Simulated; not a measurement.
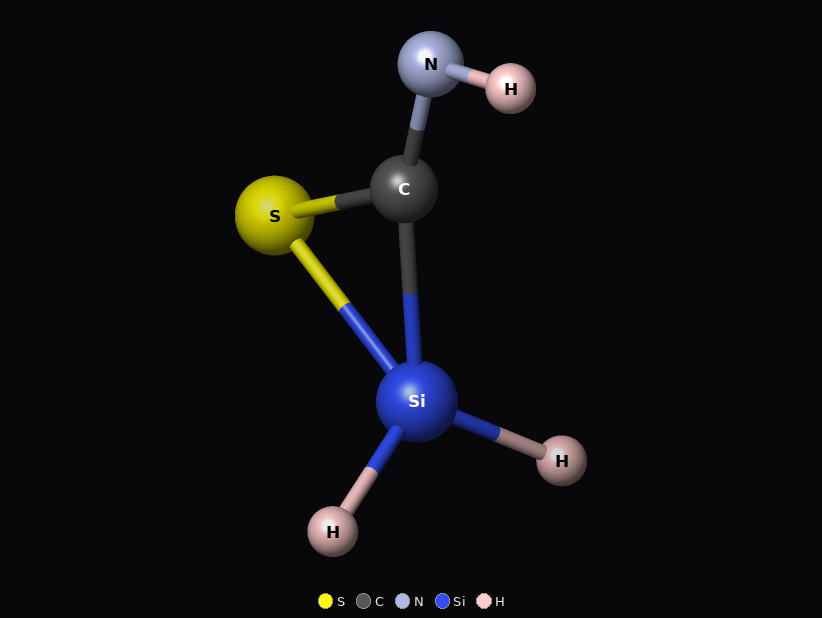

The geometry was computed by an optimisation with PBE0-D4/def2-TZVP. No frequency run is at hand to confirm it as a minimum.

**Which formula does it have?**

CH3NSSi, 7 atoms: 1 carbon, 3 hydrogen, 1 nitrogen, 1 sulfur and 1 silicon.

**How many sets of symmetry-equivalent atoms are there?**

6: 1 S, 1 C, 1 N, 1 Si, 1 H, 2 H.

**Which point group does it belong to?**

Cs.

**How many bonds of each kind are drawn?**

2 Si–H, 1 C–S, 1 N–H, 1 C–N, 1 S–Si, 1 C–Si. Sticks follow a distance rule.

The PBE0-D4/def2-TZVP run behind this (7 atoms in its input) took 10 s on 2 threads of AMD EPYC 9B45. The host was shared, so the time is rough. The program was a development build.
